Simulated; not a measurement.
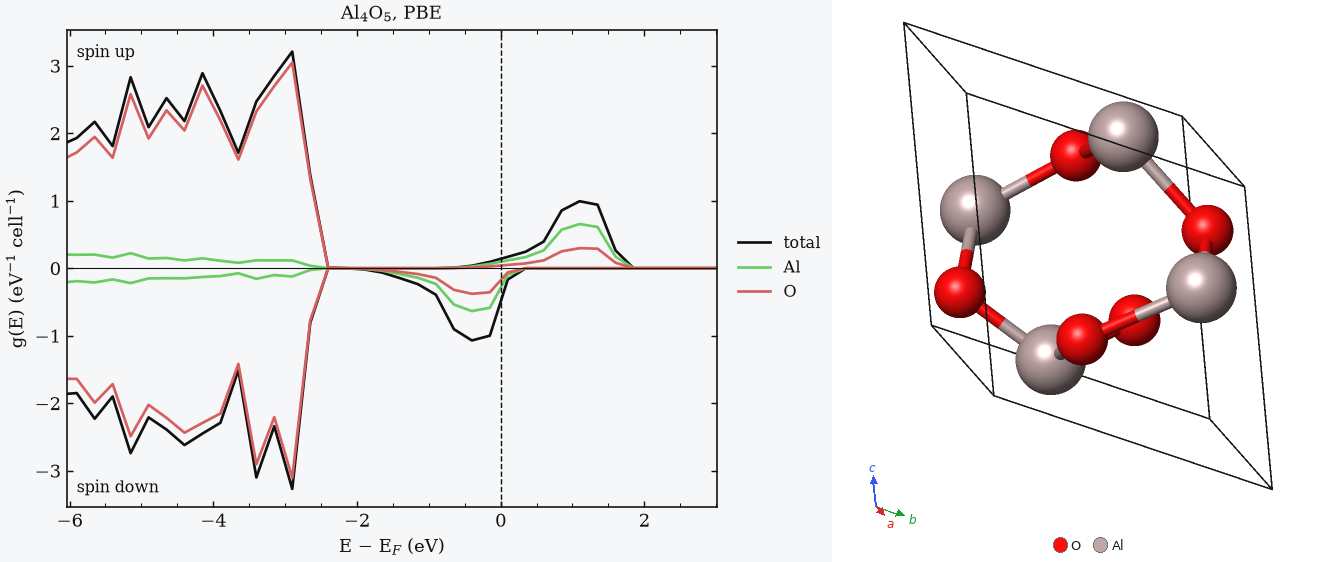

Density of states of Al4O5 (defect cell), 9 atoms in the cell, cell charge +1 e, beside the structure. Method: DFT with PBE, PAW plane waves, spin-polarised, 5×5×5 k mesh, 420 eV cutoff, Fermi-Dirac smearing of 0.018 eV. Energies are counted from the Fermi level. The partial curves are projected on Löwdin-orthogonalised atomic shells. Spin-down states are drawn negative.

It is a metal. The density of states at the Fermi level isn't well fixed here: it changes fast, and within 0.3 eV it runs from 0.26 to 1.1 per eV and cell. By projected weight, the states within 0.3 eV of the Fermi level are Al (65 %) and O (35 %). The two spin channels differ: the cell has a net moment of 0.8 μB, with spin down in the majority.

The atoms aren't at rest in this cell (largest force 7.6 eV/Å), so the relaxed material can differ. The cell carries a charge of +1 e on a uniform background.

Time and hardware: the run behind this (9 atoms in its input) needed 24 s of wall time on 2 threads (processor not recorded). The program was a development build.
